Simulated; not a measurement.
Input file:

```
crystal:
  lattice:
    - [7.00400594, 0.0, 0.0]
    - [0.0, 7.00400594, 0.0]
    - [0.0, 0.0, 4.06521159]
  atoms:
    - { symbol: "Y", position: [0.5, 0.0, 0.5] }
    - { symbol: "Y", position: [0.0, 0.5, 0.5] }
    - { symbol: Hg, position: [0.0, 0.0, 0.0] }
    - { symbol: Se, position: [0.23222437, 0.76777563, 0.0] }
    - { symbol: Se, position: [0.23222437, 0.23222437, 0.0] }
    - { symbol: Se, position: [0.76777563, 0.76777563, 0.0] }
    - { symbol: Se, position: [0.76777563, 0.23222437, 0.0] }
kpoints:
  mp_grid: { grid: [4, 4, 6] }
hamiltonian:
  xc: pbesol
scf:
  occupations: { method: fermi_dirac, width: 0.03 }
relax:
  f_tol: 0.01
  cell: {}
  max_steps: 120
output:
  write_density: true
  write_potential: true
  elf: true
  volumetric_format: npy
```

Command:

```sh
dft run input.yaml --threads 4 --pin off --max-ram 4608MiB --backend cpu --events-out ev --progress --plain --runs-dir out
```

Below, planes, directions and counts refer to the conventional cell (a = 6.85 Å, b = 6.85 Å, c = 3.62 Å, α = 90.00°, β = 90.00°, γ = 90.00°).

The fields are those of the run's last geometry, not of the input's.

Space group P4/mmm; a cell that goes back to a database of computed crystals (as listed there, or changed since), not necessarily the ambient phase; started from the K2PdCl4-123 prototype, which need not be the ambient phase.

The calculation used DFT, PBEsol, plane waves, PAW.

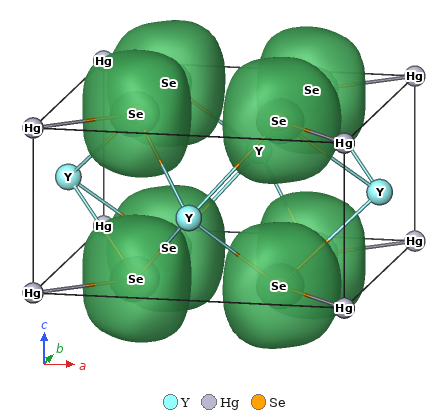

Y2HgSe4. Isosurface of the ELF at 0.6 (green), seen slightly off an axis. Core shells and regions of very low density are left out. Sticks mark near contacts.

In a PAW calculation such maps are meaningful between the atoms, not at the nuclei.

**Describe the localisation domains.**

The surface consists of four regions wrapped around Se (the valence shell of each), counted in one cell of 7 atoms. Any copies at cell faces, edges or corners count once. Profiles from the grid: Hg–Se (2.61 Å): the ELF is about 0.35 at the midpoint. Y–Se (3.03 Å): the ELF is about 0.35 at the midpoint and 0.15 at its lowest between the atoms (a closed-shell, largely ionic contact).

Time and hardware: the PBEsol relaxation behind this (7 atoms in its input) needed 37 s (wall time) on 4 threads of Arm Neoverse V2, with a peak memory of 0.76 GiB. The host was shared, so the time is rough. The program was a development build.
